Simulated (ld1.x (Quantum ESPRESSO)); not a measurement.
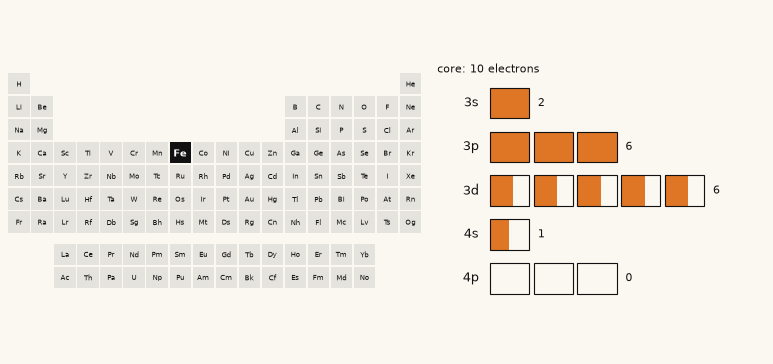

Left, the place of iron in the periodic table; right, the valence shells of the reference configuration: a box for each of the 2l + 1 orbitals, shaded by the share of the shell that is filled, with the electron count at the right.

## Fe: pseudopotential generation (part 1 of 2)

- system: iron (Fe, Z = 26), core [Ne], reference valence 3s2 3p6 3d6 4s1 4p0 (an ion of charge +1), valence charge 16.
- method: TM semilocal potential, PBE, scalar-relativistic, made with ld1.x (Quantum ESPRESSO) 7.5

**Summary**

- outcome: generated; the pseudo-atom misses its reference levels by up to 0.83 eV (4s, which has no pseudo-wave of its own)
- reference test: the pseudo-atom misses its own reference levels by up to 0.83 eV
- cutoffs needed: 100 Ry and 160 Ry (the cutoffs, on a coarse ladder, from which the occupation-weighted sum of valence levels, in a spherical-Bessel basis at the reference potential, stays within 10 and 1 mRy of its value at 400 Ry); ghost states and empty shells don't enter this sum
- ghost test: no ghost state below the valence levels in the s, d, f, p channels (spherical-Bessel basis up to 400 Ry, 20 bohr box)
- largest excitation error: -2114 meV (all-electron minus pseudo) for 3s2 3p6 3d4 4s0 4p0, out of 7 test configurations
- range over which the phases arctan(r u′/u) at the test radius agree within 0.05 rad (a looser test near the poles than one of phase shifts): s: up to about -1.9 Ry; p: over the whole range computed; d: up to about 0.7 Ry; f: over the whole range computed
- hardware: 1 CPU thread, shared host
- wall time: 1.1 s

**Remarks**

An excitation error of 2114 meV in its own tests makes this a poorly transferable potential.

**Input**
```
 &input
   title='Fe', zed=26., rel=1, dft='PBE', iswitch=3,
   config='[Ar] 3d6 4s1 4p0 4f-2',
   nld=4, rlderiv=1.90, eminld=-10.0, emaxld=5.0, deld=0.04
 /
 &inputp
   pseudotype=1, tm=.true., lloc=1,
   nlcc=.false.,
   file_pseudopw='Fe.pp', file_wfcaegen='ae.wfc', file_wfcncgen='nc.wfc'
 /
4
3S  1  0   2.00   0.00  1.25  1.25  0.0
3D  3  2   6.00   0.00  1.70  1.70  0.0
4F  4  3  -2.00   0.50  1.75  1.75  0.0
3P  2  1   6.00   0.00  1.10  1.10  0.0
 &test
   configts(1)='3s2 3p6 3d6 4s1 4p0'
 /
```

**Input of the test run**
```
 &input
   title='Fe', zed=26., rel=1, dft='PBE', iswitch=2,
   config='[Ar] 3d6 4s1 4p0 4f-2'
 /
 &test
   file_pseudo='Fe.pp', nconf=8,
   configts(1)='3s2 3p6 3d6 4s1 4p0',
   configts(2)='3s2 3p6 3d6 4s2 4p0',
   configts(3)='3s2 3p6 3d6 4s0 4p0',
   configts(4)='3s2 3p6 3d5 4s0 4p0',
   configts(5)='3s2 3p6 3d7 4s1 4p0',
   configts(6)='3s2 3p6 3d6 4s1 4p1',
   configts(7)='3s2 3p6 3d4 4s0 4p0',
   configts(8)='3s2 3p6 3d5 4s2 4p0'
 /
```

Launched with:
```bash
ld1.x < Fe.in > Fe.out
```

**Output**
```
     Program LD1 v.7.5
     --------------------------- All-electron run ----------------------------

     Fe
     scalar relativistic calculation

     atomic number is 26.00
     dft =PBE   lsd =0 sic =0 latt =0  beta=0.20 tr2=1.0E-14
     Exchange-correlation= PBE
                           (   1   4   3   4   0   0   0)
     mesh =1191 r(mesh) = 101.18024 a.u. xmin = -7.00 dx = 0.01250
     1 Ry =  13.60569312 eV, c = 137.03599908

     n l     nl                  e(Ry)          e(Ha)          e(eV)
     1 0     1S 1( 2.00)      -515.0429      -257.5214     -7007.5154
     2 0     2S 1( 2.00)       -60.8662       -30.4331      -828.1266
     2 1     2P 1( 6.00)       -51.9540       -25.9770      -706.8701
     3 0     3S 1( 2.00)        -7.5368        -3.7684      -102.5433
     3 1     3P 1( 6.00)        -5.0407        -2.5203       -68.5819
     3 2     3D 1( 6.00)        -1.1727        -0.5864       -15.9558
     4 0     4S 1( 1.00)        -0.9061        -0.4531       -12.3284
     4 1     4P 1( 0.00)        -0.5394        -0.2697        -7.3388

     final scf error:  4.8E-15 reached in  24 iterations

     Etot =   -2544.260749 Ry,   -1272.130374 Ha,  -34616.430970 eV

     Ekin =    2574.723778 Ry,    1287.361889 Ha,   35030.901602 eV
     Encl =   -6068.657761 Ry,   -3034.328881 Ha,  -82568.295171 eV
     Eh   =    1060.392015 Ry,     530.196007 Ha,   14427.368343 eV
     Exc  =    -110.718780 Ry,     -55.359390 Ha,   -1506.405744 eV

     normalization and overlap integrals

     s(1S/1S) =  1.000000  <r> =   0.0585  <r2> =    0.0046  r(max) =   0.0385
     s(2S/2S) =  1.000000  <r> =   0.2669  <r2> =    0.0841  r(max) =   0.2213
     s(2P/2P) =  1.000000  <r> =   0.2355  <r2> =    0.0682  r(max) =   0.1790
     s(3S/3S) =  1.000000  <r> =   0.8110  <r2> =    0.7595  r(max) =   0.6990
     s(3P/3P) =  1.000000  <r> =   0.8581  <r2> =    0.8689  r(max) =   0.7167
     s(3D/3D) =  1.000000  <r> =   1.1118  <r2> =    1.6372  r(max) =   0.7078
     s(4S/4S) =  1.000000  <r> =   2.7108  <r2> =    8.4179  r(max) =   2.2920
     s(4P/4P) =  1.000000  <r> =   3.4483  <r2> =   13.7228  r(max) =   2.8346

     ------------------------ End of All-electron run ------------------------

     --------------------- Generating NC pseudopotential ---------------------

      Generating local pot.: lloc=1, matching radius rcloc =   1.1000

      Wfc   3S  rcut= 1.242  Using Troullier-Martins method

      Wfc   3D  rcut= 1.719  Using Troullier-Martins method

      Wfc   4F  rcut= 1.763  Using Troullier-Martins method

     ------------------- End of pseudopotential generation -------------------

     --------------------------- All-electron run ----------------------------

     Fe
     scalar relativistic calculation

     atomic number is 26.00
     dft =PBE   lsd =0 sic =0 latt =0  beta=0.20 tr2=1.0E-14
     Exchange-correlation= PBE
                           (   1   4   3   4   0   0   0)
     mesh =1191 r(mesh) = 101.18024 a.u. xmin = -7.00 dx = 0.01250
     1 Ry =  13.60569312 eV, c = 137.03599908

     n l     nl                  e(Ry)          e(Ha)          e(eV)
     1 0     1S 1( 2.00)      -515.0429      -257.5214     -7007.5154
     2 0     2S 1( 2.00)       -60.8662       -30.4331      -828.1266
     2 1     2P 1( 6.00)       -51.9540       -25.9770      -706.8701
     3 0     3S 1( 2.00)        -7.5368        -3.7684      -102.5433
     3 1     3P 1( 6.00)        -5.0407        -2.5203       -68.5819
     3 2     3D 1( 6.00)        -1.1727        -0.5864       -15.9558
     4 0     4S 1( 1.00)        -0.9061        -0.4531       -12.3284
     4 1     4P 1( 0.00)        -0.5394        -0.2697        -7.3388

     final scf error:  4.8E-15 reached in  24 iterations

     Etot =   -2544.260749 Ry,   -1272.130374 Ha,  -34616.430970 eV

     Ekin =    2574.723778 Ry,    1287.361889 Ha,   35030.901602 eV
     Encl =   -6068.657761 Ry,   -3034.328881 Ha,  -82568.295171 eV
     Eh   =    1060.392015 Ry,     530.196007 Ha,   14427.368343 eV
     Exc  =    -110.718780 Ry,     -55.359390 Ha,   -1506.405744 eV

     normalization and overlap integrals

     s(1S/1S) =  1.000000  <r> =   0.0585  <r2> =    0.0046  r(max) =   0.0385
     s(2S/2S) =  1.000000  <r> =   0.2669  <r2> =    0.0841  r(max) =   0.2213
     s(2P/2P) =  1.000000  <r> =   0.2355  <r2> =    0.0682  r(max) =   0.1790
     s(3S/3S) =  1.000000  <r> =   0.8110  <r2> =    0.7595  r(max) =   0.6990
     s(3P/3P) =  1.000000  <r> =   0.8581  <r2> =    0.8689  r(max) =   0.7167
     s(3D/3D) =  1.000000  <r> =   1.1118  <r2> =    1.6372  r(max) =   0.7078
     s(4S/4S) =  1.000000  <r> =   2.7108  <r2> =    8.4179  r(max) =   2.2920
     s(4P/4P) =  1.000000  <r> =   3.4483  <r2> =   13.7228  r(max) =   2.8346

     ------------------------ End of All-electron run ------------------------

     Computing logarithmic derivative in   1.88829
     Computing logarithmic derivative in   1.88829
     Computing the partial wave expansion
     R is outside the sphere for l=    0 j= 0.00
       no projector for channel:   1
     R is outside the sphere for l=    2 j= 0.00
     R is outside the sphere for l=    3 j= 0.00

     ---------------------- Testing the pseudopotential ----------------------

     Fe
     scalar relativistic calculation

     atomic number is 26.00   valence charge is 16.00
     dft =PBE   lsd =0 sic =0 latt =0  beta=0.20 tr2=1.0E-14
     mesh =1191 r(mesh) = 101.18024 xmin = -7.00 dx = 0.01250

     n l     nl             e AE (Ry)        e PS (Ry)    De AE-PS (Ry)
     1 0     3S   1( 2.00)       -7.53679       -7.53679        0.00000
     2 1     3P   1( 6.00)       -5.04068       -5.04072        0.00004
     3 2     3D   1( 6.00)       -1.17273       -1.17273        0.00000
     2 0     4S   1( 1.00)       -0.90612       -0.96695        0.06083  !
     3 1     4P   1( 0.00)       -0.53939       -0.54131        0.00192

     eps = 3.9E-15  iter = 15

     Etot =   -2544.260749 Ry,   -1272.130374 Ha,  -34616.430970 eV
     Etotps =  -242.947626 Ry,    -121.473813 Ha,   -3305.470849 eV

     Ekin =     116.645504 Ry,      58.322752 Ha,    1587.042934 eV
     Encl =    -524.421140 Ry,    -262.210570 Ha,   -7135.113097 eV
     Ehrt =     197.150082 Ry,      98.575041 Ha,    2682.363519 eV
     Ecxc =     -24.945153 Ry,     -12.472576 Ha,    -339.396090 eV
     Epseu=      -7.376920 Ry,      -3.688460 Ha,    -100.368115 eV

     ---------------------- End of pseudopotential test ----------------------
```

**Output of the test run (extracts)**
```
     ---------------------- Testing the pseudopotential ----------------------

     Fe
     scalar relativistic calculation

     atomic number is 26.00   valence charge is 16.00
     dft =PBE   lsd =0 sic =0 latt =0  beta=0.20 tr2=1.0E-14
     mesh =1191 r(mesh) = 101.18024 xmin = -7.00 dx = 0.01250

     n l     nl             e AE (Ry)        e PS (Ry)    De AE-PS (Ry)
     1 0     3S   1( 2.00)       -7.53679       -7.53679        0.00000
     2 1     3P   1( 6.00)       -5.04068       -5.04072        0.00004
     3 2     3D   1( 6.00)       -1.17273       -1.17273        0.00000
     2 0     4S   1( 1.00)       -0.90612       -0.96695        0.06083  !
     3 1     4P   1( 0.00)       -0.53939       -0.54131        0.00192

     eps = 1.1E-15  iter = 21

     Etot =   -2544.260749 Ry,   -1272.130374 Ha,  -34616.430970 eV
     Etotps =  -242.947627 Ry,    -121.473814 Ha,   -3305.470859 eV

     Ekin =     116.190820 Ry,      58.095410 Ha,    1580.856635 eV
     Encl =    -524.421142 Ry,    -262.210571 Ha,   -7135.113120 eV
     Ehrt =     197.150083 Ry,      98.575042 Ha,    2682.363533 eV
     Ecxc =     -24.945153 Ry,     -12.472576 Ha,    -339.396092 eV
     Epseu=      -6.922236 Ry,      -3.461118 Ha,     -94.181816 eV

     ---------------------- End of pseudopotential test ----------------------

     ---------------------- Testing the pseudopotential ----------------------

     Fe
     scalar relativistic calculation

     atomic number is 26.00   valence charge is 16.00
     dft =PBE   lsd =0 sic =0 latt =0  beta=0.20 tr2=1.0E-14
     mesh =1191 r(mesh) = 101.18024 xmin = -7.00 dx = 0.01250

     n l     nl             e AE (Ry)        e PS (Ry)    De AE-PS (Ry)
     1 0     3S   1( 2.00)       -6.91016       -6.87882       -0.03134  !
     2 1     3P   1( 6.00)       -4.41305       -4.38244       -0.03062  !
     3 2     3D   1( 6.00)       -0.55159       -0.52345       -0.02814  !
     2 0     4S   1( 2.00)       -0.38894       -0.42238        0.03344  !
     3 1     4P   1( 0.00)       -0.09741       -0.09084       -0.00657  !

     eps = 3.6E-15  iter = 23

     Etot =   -2544.902313 Ry,   -1272.451157 Ha,  -34625.159902 eV
     Etotps =  -243.635864 Ry,    -121.817932 Ha,   -3314.834795 eV
     dEtot_ae =      -0.641565 Ry
     dEtot_ps =      -0.688237 Ry,   Delta E=       0.046672 Ry

     Ekin =     115.696993 Ry,      57.848497 Ha,    1574.137783 eV
     Encl =    -534.904412 Ry,    -267.452206 Ha,   -7277.745278 eV
     Ehrt =     207.239530 Ry,     103.619765 Ha,    2819.637450 eV
     Ecxc =     -25.315086 Ry,     -12.657543 Ha,    -344.429297 eV
     Epseu=      -6.352889 Ry,      -3.176444 Ha,     -86.435453 eV

     ---------------------- End of pseudopotential test ----------------------

     ---------------------- Testing the pseudopotential ----------------------

     Fe
     scalar relativistic calculation

     atomic number is 26.00   valence charge is 16.00
     dft =PBE   lsd =0 sic =0 latt =0  beta=0.20 tr2=1.0E-14
     mesh =1191 r(mesh) = 101.18024 xmin = -7.00 dx = 0.01250

     n l     nl             e AE (Ry)        e PS (Ry)    De AE-PS (Ry)
     1 0     3S   1( 2.00)       -8.26651       -8.31113        0.04461  !
     2 1     3P   1( 6.00)       -5.77068       -5.81394        0.04326  !
     3 2     3D   1( 6.00)       -1.89018       -1.92865        0.03847  !
     2 0     4S   1( 0.00)       -1.48462       -1.58104        0.09642  !
     3 1     4P   1( 0.00)       -1.05088       -1.06869        0.01781  !

     eps = 8.7E-15  iter = 20

     Etot =   -2543.069838 Ry,   -1271.534919 Ha,  -34600.227810 eV
     Etotps =  -241.678902 Ry,    -120.839451 Ha,   -3288.208975 eV
     dEtot_ae =       1.190910 Ry
     dEtot_ps =       1.268725 Ry,   Delta E=      -0.077815 Ry

     Ekin =     116.653340 Ry,      58.326670 Ha,    1587.149548 eV
     Encl =    -512.014362 Ry,    -256.007181 Ha,   -6966.310281 eV
     Ehrt =     186.005638 Ry,      93.002819 Ha,    2530.735634 eV
     Ecxc =     -24.546493 Ry,     -12.273246 Ha,    -333.972049 eV
     Epseu=      -7.777026 Ry,      -3.888513 Ha,    -105.811826 eV

     ---------------------- End of pseudopotential test ----------------------

     ---------------------- Testing the pseudopotential ----------------------

     Fe
     scalar relativistic calculation

     atomic number is 26.00   valence charge is 16.00
     dft =PBE   lsd =0 sic =0 latt =0  beta=0.20 tr2=1.0E-14
     mesh =1191 r(mesh) = 101.18024 xmin = -7.00 dx = 0.01250

     n l     nl             e AE (Ry)        e PS (Ry)    De AE-PS (Ry)
     1 0     3S   1( 2.00)       -9.64074       -9.70640        0.06566  !
     2 1     3P   1( 6.00)       -7.12652       -7.18959        0.06308  !
     3 2     3D   1( 5.00)       -3.17627       -3.22029        0.04401  !
     2 0     4S   1( 0.00)       -2.30054       -2.45034        0.14980  !
     3 1     4P   1( 0.00)       -1.77381       -1.80235        0.02854  !

     eps = 5.2E-15  iter = 15

     Etot =   -2540.554477 Ry,   -1270.277238 Ha,  -34566.004573 eV
     Etotps =  -239.120314 Ry,    -119.560157 Ha,   -3253.397616 eV
     dEtot_ae =       3.706272 Ry
     dEtot_ps =       3.827313 Ry,   Delta E=      -0.121041 Ry

     Ekin =     111.654607 Ry,      55.827303 Ha,    1519.138316 eV
     Encl =    -488.500190 Ry,    -244.250095 Ha,   -6646.383672 eV
     Ehrt =     167.476456 Ry,      83.738228 Ha,    2278.633261 eV
     Ecxc =     -23.253521 Ry,     -11.626760 Ha,    -316.380265 eV
     Epseu=      -6.497666 Ry,      -3.248833 Ha,     -88.405256 eV

     ---------------------- End of pseudopotential test ----------------------
```

(Continued in part 2.)
